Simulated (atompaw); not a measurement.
# Pseudopotential generation, with input and output: I

Iodine (I, Z = 53), core [Ar] 3d10, reference valence 4s2 4p6 4d10 5s2 5p5, valence charge 25. Level asked for: PAW (atompaw) potential, PBEsol, scalar-relativistic, made with atompaw 4.2.0.5.

Input file:
```
I 53
GGA-PBESOL scalarrelativistic loggrid 1500 logderivrange -15 5 501
5 5 4 0 0 0
5 1 5
0 0 0
c
c
c
v
v
c
c
v
v
c
v
2
1.75 1.70 1.35 1.30
n
n
y
-0.9
n
custom rrkj gramschmidtortho sinc
3 0.5 troulliermartins
1.05
1.00
1.25
1.75
1.75
1.75
```

The lines that ask for output files, and the closing END, are left off the end of the input.

Hardware: 1 CPU thread, shared host.

Run as:
```bash
atompaw < I.input > I.log
```

Log:
```
 Completed calculations for I (AE)

 Exchange-correlation type: GGA, Perdew-Burke-Ernzerhof modified (PBEsol)

 Radial integration grid is logarithmic
 r0 =   1.6479931E-04 h =   8.7343635E-03   n =      1500 rmax =   8.0000000E+01

 Scalar relativistic calculation

 AEatom converged in  31 iterations
   nz     =  53.00
   delta  =       1.661836313905E-15

 All Electron Orbital energies:
  n  l      occupancy      energy
  1  0      2.0000000E+00 -2.4231524E+03
  2  0      2.0000000E+00 -3.7440332E+02
  3  0      2.0000000E+00 -7.5548003E+01
  4  0      2.0000000E+00 -1.3254031E+01
  5  0      2.0000000E+00 -1.2824411E+00
  2  1      6.0000000E+00 -3.3609093E+02
  3  1      6.0000000E+00 -6.3134839E+01
  4  1      6.0000000E+00 -9.3621509E+00
  5  1      5.0000000E+00 -5.2167146E-01
  3  2      1.0000000E+01 -4.4533145E+01
  4  2      1.0000000E+01 -3.6903497E+00

 Total energy
   Total                    :   -14226.85255536425393

 ---
 Completed calculations for I (SC)

 Exchange-correlation type: GGA, Perdew-Burke-Ernzerhof modified (PBEsol)

 Radial integration grid is logarithmic
 r0 =   1.6479931E-04 h =   8.7343635E-03   n =      1500 rmax =   8.0000000E+01

 Scalar relativistic calculation

 SCatom converged in   4 iterations
   nz     =  53.00
   delta  =       9.822695627003E-16

 Valence Electron Orbital energies:
  n  l      occupancy      energy
   4  0      2.0000000E+00 -1.3254031E+01
   5  0      2.0000000E+00 -1.2824411E+00
   4  1      6.0000000E+00 -9.3621509E+00
   5  1      5.0000000E+00 -5.2167146E-01
   4  2      1.0000000E+01 -3.6903497E+00

 Total energy
   Total                    :   -14226.85255536217301
   Valence                  :     -897.00171327094449

 PAW parameters:
       lmax =            2
         rc =    1.7594798146731028
        irc =         1063
   rc_shape =    1.7139705336111337
    rc_vloc =    1.3538592840209394
    rc_core =    1.3073699680444666
   Vloc: Norm-conserving Troullier-Martins with l= 3;e=   5.0000E-01
   Projector type: RRKJ pseudization + Gram-Schmidt ortho.
   Sinc^2 compensation charge shape zeroed at   1.7140E+00

 Number of basis functions     6
 No.   n  nodes  l      Energy         Cp coeff         Occ
  1    4    3    0   -0.1325403E+02  0.1000000E+01  0.2000000E+01
  2    5    4    0   -0.1282441E+01  0.3100265E-01  0.2000000E+01
  3    4    2    1   -0.9362151E+01  0.1000000E+01  0.6000000E+01
  4    5    3    1   -0.5216715E+00  0.7206046E+00  0.5000000E+01
  5    4    1    2   -0.3690350E+01  0.1000000E+01  0.1000000E+02
  6  999    2    2   -0.9000000E+00  0.3560046E+01  0.0000000E+00

 Eigenvalues of overlap operator (in the basis of projectors):
    1       -3.76511522E+02
    2        1.90994788E-01
    3        4.42088662E-01
    4        1.45122169E+00
    5        3.34693759E+00
    6        2.63910408E+02

The overlap operator has at least one negative eigenvalue!
It might be not positive definite...
Program is stopping.
This probably means that your projectors are too similar
or that your PAW basis is incomplete.
Advice: try to change your input parameters (f.i. : reference energies).
```

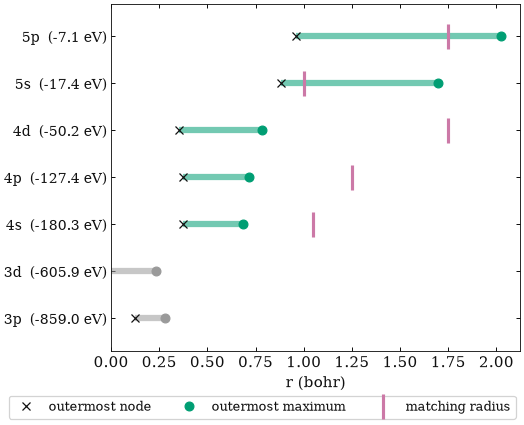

Fig. 1: Outer shells of the all-electron reference atom: each bar runs from the outermost node (or the nucleus) to the outermost maximum of u(r); the tick is the radius chosen for the pseudo-wave. Shells without a tick have no pseudo-wave of their own. Levels, nodes and maxima are from ld1.x, scalar-relativistic.

- Radii against the shells: 4s: 1.05 bohr, outside the maximum; 4p: 1.25 bohr, outside the maximum; 4d: 1.75 bohr, outside the maximum; 5s: 1.00 bohr, between node and maximum; 5p: 1.75 bohr, between node and maximum.

Outcome:

| quantity | value |
| --- | --- |
| outcome | ended with an error |
| wall time | 2.5 s |

Diagnosis:

The generator stopped with the message “atompaw: The overlap operator has at least one negative eigenvalue!”. In words: the overlap operator built from these waves and projectors is not positive definite.
